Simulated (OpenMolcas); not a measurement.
## Single-point calculation of C₂H₃B (part 1 of 2)

System: C₂H₃B.
Method: CCSD/6-311++G**, RHF (OpenMolcas 26.06).

The geometry comes from this level: PBE0-D4/def2-TZVP.

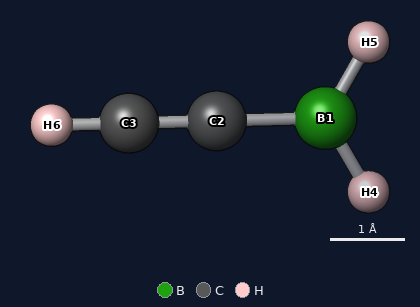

Figure 1. The structure (ball-and-stick view, seen at a tilt; atoms are numbered from 1 in the order of the input).

## Input
```
&GATEWAY
 BASLIB = $CurrDir
 COORD
 6
 bohr
 B     -1.56922857     1.22321972    -0.74511901
 C      0.52647770    -0.42348762     0.22279871
 C      2.21608183    -1.75102023     1.00249971
 H     -3.31873702     0.29612008    -1.82490852
 H     -1.48022247     3.45479730    -0.43199139
 H      3.70537499    -2.92076070     1.68941516
 BASIS = 6-311ppGss
 GROUP = NoSym
 RICD

&SEWARD

&SCF
 PRORBITALS = 1 2

&CHCC
 FROZEN = 3
```

Run as:
```bash
export MOLCAS_MEM=1860
pymolcas job.inp > job.log
```

## Output
```
--- Start Module: gateway ---

                                              &GATEWAY

                       available to each process: 1.9 GB of memory, 1 thread

 Basis Set     1 Label: B.6-311PPGSS
 Basis set is read from library:.
 basistype.tbl is not found

 Basis Set     2 Label: C.6-311PPGSS
 Basis set is read from library:.
 basistype.tbl is not found

 Basis Set     3 Label: H.6-311PPGSS
 Basis set is read from library:.
 basistype.tbl is not found

++    Symmetry information:
      ---------------------

                    Character Table for C1

                             E
                    a        1  x, y, xy, Rz, z, xz, Ry, yz, Rx, I
--

++    Basis set information:
      ----------------------

      Basis set label: B.6-311PPGSS.........

      Electronic valence basis set:
      ------------------
      Associated Effective Charge   5.000000 au
      Associated Actual Charge      5.000000 au
      Nuclear Model: Point charge

      Shell  nPrim  nBasis  Cartesian Spherical Contaminant
         s      12       5        X
         p       6       4        X
         d       1       1                 X

      Basis set label: C.6-311PPGSS.........

      Electronic valence basis set:
      ------------------
      Associated Effective Charge   6.000000 au
      Associated Actual Charge      6.000000 au
      Nuclear Model: Point charge

      Shell  nPrim  nBasis  Cartesian Spherical Contaminant
         s      12       5        X
         p       6       4        X
         d       1       1                 X

      Basis set label: H.6-311PPGSS.........

      Electronic valence basis set:
      ------------------
      Associated Effective Charge   1.000000 au
      Associated Actual Charge      1.000000 au
      Nuclear Model: Point charge

      Shell  nPrim  nBasis  Cartesian Spherical Contaminant
         s       6       4        X
         p       1       1        X
--

++    Molecular structure info:
      -------------------------

                    ************************************************
                    **** Cartesian Coordinates / bohr, angstrom ****
                    ************************************************

     Center  Label                x              y              z                     x              y              z
        1      B1              -1.569229       1.223220      -0.745119             -0.830400       0.647300      -0.394300
        2      C2               0.526478      -0.423488       0.222799              0.278600      -0.224100       0.117900
        3      C3               2.216082      -1.751020       1.002500              1.172700      -0.926600       0.530500
        4      H4              -3.318737       0.296120      -1.824909             -1.756200       0.156700      -0.965700
        5      H5              -1.480222       3.454797      -0.431991             -0.783300       1.828200      -0.228600
        6      H6               3.705375      -2.920761       1.689415              1.960800      -1.545600       0.894000

                    ***************************************
                    *    InterNuclear Distances / bohr    *
                    ***************************************

               1 B1            2 C2            3 C3            4 H4            5 H5            6 H6
    1 B1       0.000000
    2 C2       2.835577        0.000000
    3 C3       5.121411        2.285834        0.000000
    4 H4       2.255269        4.415497        6.543641        0.000000
    5 H5       2.255196        4.415506        6.543773        3.911214        0.000000
    6 H6       7.135893        4.300317        2.014482        8.487458        8.487551        0.000000

                    *******************************************
                    *    InterNuclear Distances / angstrom    *
                    *******************************************

               1 B1            2 C2            3 C3            4 H4            5 H5            6 H6
    1 B1       0.000000
    2 C2       1.500523        0.000000
    3 C3       2.710134        1.209611        0.000000
    4 H4       1.193437        2.336581        3.462746        0.000000
    5 H5       1.193398        2.336585        3.462816        2.069725        0.000000
    6 H6       3.776152        2.275630        1.066018        4.491369        4.491419        0.000000

                    **************************************
                    *    Valence Bond Angles / degree    *
                    **************************************
                          Atom centers                 Phi
                      2 C2       1 B1       4 H4       119.87
                      2 C2       1 B1       5 H5       119.87
                      4 H4       1 B1       5 H5       120.26
                      1 B1       2 C2       3 C3       179.98
                      2 C2       3 C3       6 H6       179.99

           ***************************************************************
           *              Valence Dihedral Angles / degree               *
           ***************************************************************
                    Atom centers                       Phi1     Phi2     Theta
           3 C3       2 C2       1 B1       4 H4        179.98   119.87    73.64
           3 C3       2 C2       1 B1       5 H5        179.98   119.87  -106.37
           1 B1       2 C2       3 C3       6 H6        179.98   179.99    47.02
--

            Nuclear Potential Energy             46.73812313 au

--- Stop Module: gateway /rc=_RC_ALL_IS_WELL_ ---

--- Start Module: seward ---

                                              &SEWARD

                       available to each process: 1.9 GB of memory, 1 thread

               SEWARD will generate:
                  Multipole Moment integrals up to order  2
                  Kinetic Energy integrals
                  Nuclear Attraction integrals (point charge)
                  One-Electron Hamiltonian integrals
                  Velocity integrals
                  Orbital angular momentum around (  0.3821  -0.3100   0.1559 )
                  Velocity quadrupole around (  0.3821  -0.3100   0.1559 )
                  RI decomposed two-electron repulsion integrals stored Cholesky style
                   - acCD auxiliary basis
                   - CD Threshold:   1.00E-04

                   Integrals are discarded if absolute value <: 1.00E-14
                   Integral cutoff threshold is set to       <: 1.00E-16

            Nuclear Potential Energy             46.73812313 au

      Basis set specifications :
      Symmetry species         a
      Basis functions           87

--- Stop Module: seward /rc=_RC_ALL_IS_WELL_ ---

--- Start Module: scf ---

                                                &SCF

                       available to each process: 1.9 GB of memory, 1 thread

++    Input section:
      --------------

      Header of the integral files:

      Cartesian coordinates in angstrom:
      -----------------------------------------------------
      No.  Label        X            Y            Z
      -----------------------------------------------------
       1   B1        -0.83040000   0.64730000  -0.39430000
       2   C2         0.27860000  -0.22410000   0.11790000
       3   C3         1.17270000  -0.92660000   0.53050000
       4   H4        -1.75620000   0.15670000  -0.96570000
       5   H5        -0.78330000   1.82820000  -0.22860000
       6   H6         1.96080000  -1.54560000   0.89400000
      -----------------------------------------------------
      Nuclear repulsion energy =   46.73812313
--

++    Orbital specifications:
      -----------------------

      Symmetry species               1
                                     a
      Frozen orbitals                0
      Occupied orbitals             10
      Secondary orbitals            77
      Deleted orbitals               0
      Total number of orbitals      87
      Number of basis functions     87
--

      Molecular charge                           0.000

++    Optimization specifications:
      ----------------------------

      SCF Algorithm: LK-RI/DF
      LK screening threshold:                     4.50E-02
      Local-Exchange (LK) algorithm.
       - the density matrix is decomposed
      The actual AO density is used
      Number of density matrices in core                 5
      Maximum number of NDDO SCF iterations            400
      Maximum number of HF SCF iterations              400
      Threshold for SCF energy change             1.00E-09
      Threshold for density matrix                1.00E-04
      Threshold for Fock matrix                   1.50E-04
      Threshold for linear dependence             1.00E-09
      Threshold at which DIIS is turned on        1.50E-01
      Maximum depth in the DIIS procedure                5
      Maximum depth in the BFGS Hessian update          30
      Threshold at which QNR/C2DIIS is turned on  7.50E-02
      Threshold for Norm(delta) (QNR/C2DIIS)      1.00E-03
      All orbitals punched on: SCFORB
--

      Input vectors read from INPORB
      Orbital file label: *Guess orbitals

++ Convergence information
                                   SCF        iterations: Energy and convergence statistics

Iter     Tot. SCF        One-elec.       Two-elec.     Energy      Max Dij or  Max Fij      DNorm      TNorm      AccCon     Time
         Energy          Energy          Energy        Change      Delta Norm                                                in Sec.
   1  -101.906408221  -225.910253128    77.265721778   0.00E+00    1.32E-01*   1.09E-01*    3.43E+00   8.55E+01   None         0.
   2  -102.102550813  -229.159291826    80.318617883  -1.96E-01*   5.74E-02*   3.24E-02*    5.62E+00   8.70E+01   EDIIS        0.
   3  -102.113264337  -228.424018547    79.572631080  -1.07E-02*   1.64E-02*   6.27E-03*    7.32E+00   8.66E+01   c2DIIS       0.
   4  -102.114447361  -228.649290587    79.796720096  -1.18E-03*   1.09E-02*   2.76E-03*    7.60E+00   8.67E+01   QNRc2DIIS    0.
   5  -102.114620279  -228.582522450    79.729779041  -1.73E-04*   5.26E-03*   1.45E-03*    7.69E+00   8.67E+01   QNRc2DIIS    0.
   6  -102.114663872  -228.595937771    79.743150769  -4.36E-05*   1.87E-03*   5.59E-04*    7.71E+00   8.67E+01   QNRc2DIIS    0.
   7  -102.114667377  -228.606692810    79.753902303  -3.50E-06*   6.02E-04    2.33E-04*    7.69E+00   8.67E+01   QNRc2DIIS    0.
   8  -102.114668428  -228.604083552    79.751291995  -1.05E-06*   9.97E-04    1.02E-04     7.68E+00   8.67E+01   QNRc2DIIS    0.
   9  -102.114668935  -228.603139605    79.750347540  -5.07E-07*   1.85E-04    1.86E-05     7.68E+00   8.67E+01   QNRc2DIIS    0.
  10  -102.114668957  -228.603395272    79.750603186  -2.15E-08*   1.66E-05    3.62E-06     7.68E+00   8.67E+01   QNRc2DIIS    0.
  11  -102.114668957  -228.603352805    79.750560719  -3.33E-10    4.06E-06    7.85E-07     7.68E+00   8.67E+01   QNRc2DIIS    0.

       Convergence after  11 Iterations
--

 *****************************************************************************************************************************
 *                                             SCF/KS-DFT Program, Final results                                             *
 *                                                       Final Results                                                       *
 *****************************************************************************************************************************

::    Total SCF energy                               -102.1146689570
      One-electron energy                            -228.6033528054
      Two-electron energy                              79.7505607186
      Nuclear repulsion energy                         46.7381231298
      Kinetic energy (interpolated)                   102.0301524424
      Virial theorem                                    1.0008283484
      Total spin, S(S+1)                                0.0000000000
      Total spin, S                                     0.0000000000
      Max non-diagonal density matrix element           0.0000040489
      Max non-diagonal Fock matrix element              0.0000003619

      All orbitals with orbital energies smaller than  E(LUMO)+0.5 are printed

++    Molecular orbitals:
      -------------------

      Title: SCF orbitals

      Molecular orbitals for symmetry species 1: a
```

Timing: the OpenMolcas run behind this (6 atoms in its input) took 26 s on one thread of Arm Neoverse V2. The host was shared, so the time is rough.
